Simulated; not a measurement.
CH2NO: several calculations on one system

**1. Relaxation**

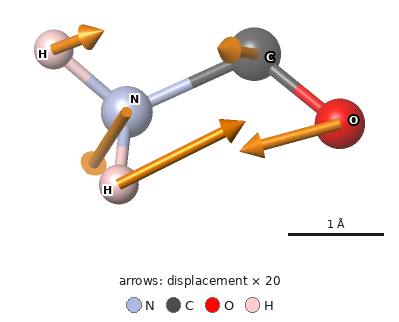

This is a relaxation of CH2NO (charge −1). The starting structure is drawn; orange arrows show the displacements, magnified 20 times. The two geometries are superimposed by the best rigid fit.

The picture is a ball-and-stick view, seen at a tilt.

The run was meant to prepare an end point of a later path (hydrogen shift) calculation, from a guessed geometry; whether the relaxed structure still is that end point isn't judged here.

The calculation used RKS CAM-B3LYP/6-31G*. Settings: no spin polarisation; force threshold 0.02 eV/Å; at most 50 steps.

What did the optimiser do to the structure, and how much energy did it gain?

Answer. The energy falls by 1.17 kcal/mol in 7 geometry steps. Largest force component: 1.3 eV/Å at the start, 0.0028 eV/Å at the end. The atom that moves furthest after the best rigid fit is an H atom (0.076 Å). Largest moves by element: H 0.076 Å, N 0.074 Å, O 0.055 Å, C 0.034 Å. Near-neighbour distances that change, for instance: C–O 1.268 → 1.246 Å, C–N 1.489 → 1.495 Å. Bond angles that change, for instance: C–N–H 118.0° → 110.2°, C–N–H 115.4° → 110.6°. The run took 29 s on 1 thread of Intel(R) Xeon(R) Processor @ 2.50GHz (Skylake/Cascade Lake), with other jobs on the host, peak memory 0.13 GiB.

Limits of the set-up: the basis has no diffuse functions, which an anion needs.

**2. Relaxation**

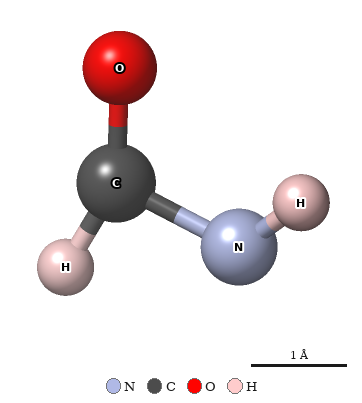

Starting structure of CH2NO (charge −1). Style: ball-and-stick. Shown at a tilt.

The run was meant to prepare an end point of a later path (hydrogen shift) calculation, from a guessed geometry; whether the relaxed structure still is that end point isn't judged here.

The calculation used RKS CAM-B3LYP/6-31G* in the program.

Input
```yaml
crystal:
  periodic: [false, false, false]
  atoms:
    - { symbol: "N", position_ang: [-0.40063, 0.14631, -0.3911] }
    - { symbol: C, position_ang: [0.95942, -0.3702, -0.07387] }
    - { symbol: O, position_ang: [0.95722, -0.95521, 1.05123] }
    - { symbol: H, position_ang: [1.46907, 0.07826, -0.92665] }
    - { symbol: H, position_ang: [-1.09094, 0.18914, 0.36997] }
total_charge: -1
basis:
  gaussian: { orbitals: "6-31G*" }
hamiltonian:
  xc: cam_b3lyp
relax:
  f_tol: 0.02
  max_steps: 50
```

Launched with:
```bash
dft run input.yaml --threads 1 --pin off --max-ram 2048MiB --backend cpu --events-out ev --progress --plain --runs-dir out
```

Predict the outcome.

Answer. The atom that moves furthest after the best rigid fit is C2 (0.25 Å). Largest moves by element: C 0.25 Å, H 0.20 Å, O 0.15 Å, N 0.14 Å. Among the contacts that change: N1–C2 1.489 → 1.315 Å, C2–H4 1.090 → 1.128 Å, C2–O3 1.268 → 1.259 Å. Bond angles that change, for instance: O3–C2–H4 152.2° → 116.8°, N1–C2–O3 110.3° → 131.8°, N1–C2–H4 96.8° → 111.3°. The energy falls by 50.5 kcal/mol in 6 accepted moves (7 points after the start). The largest force component goes from 11 to 0.012 eV/Å. The line search rejected the trial step at point 5 of the run, counted from 0. The run took 32 s on 1 thread of Intel(R) Xeon(R) Processor @ 2.50GHz (Skylake/Cascade Lake), on a shared host, peak memory 0.13 GiB.

Final geometry:

```xyz
5

N    -0.4040    0.2864   -0.4115
C     0.7379   -0.2597   -0.0552
O     1.0715   -0.9180    0.9644
H     1.5372   -0.0833   -0.8313
H    -1.0485    0.0630    0.3632
```

The end point in the same view:

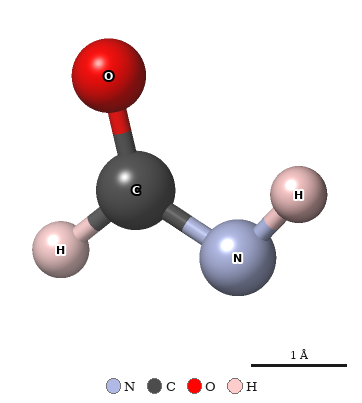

Limits of the set-up: the basis has no diffuse functions, which an anion needs.

**3. Path**

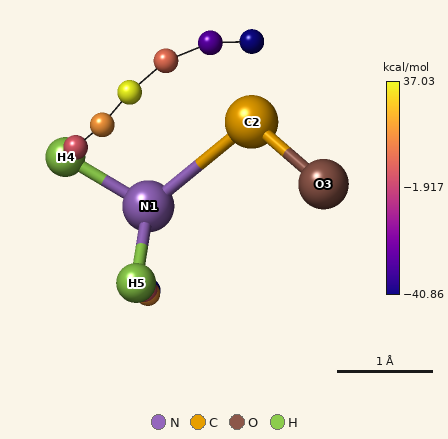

NEB run on CH2NO (charge −1). Images are numbered from 0 (start) to 6 (end). The start is drawn whole; smaller spheres mark the moving atoms (H) in the later images, joined by lines and coloured by the energy of the image relative to the start. Style: ball-and-stick. Shown at a tilt.

Theory: RKS CAM-B3LYP/6-31G*. Settings: 5 movable images; climbing image; force threshold 0.05 eV/Å; iteration limit 60; starting path through a guess of the saddle point.

What moves, how far, and at what cost in energy?

A hydrogen atom shifts from one atom to another. Breaking: N1–H4 (1.02 → 1.27 at the top → 2.02 Å). Forming: C2–H4 (2.08 → 1.32 at the top → 1.13 Å). The highest point, image 3, lies 37.0 kcal/mol above the start and 77.9 kcal/mol above the end; the end is at −40.9 kcal/mol relative to the start. The band is converged.

Limits of the set-up: the basis has no diffuse functions, which an anion needs.
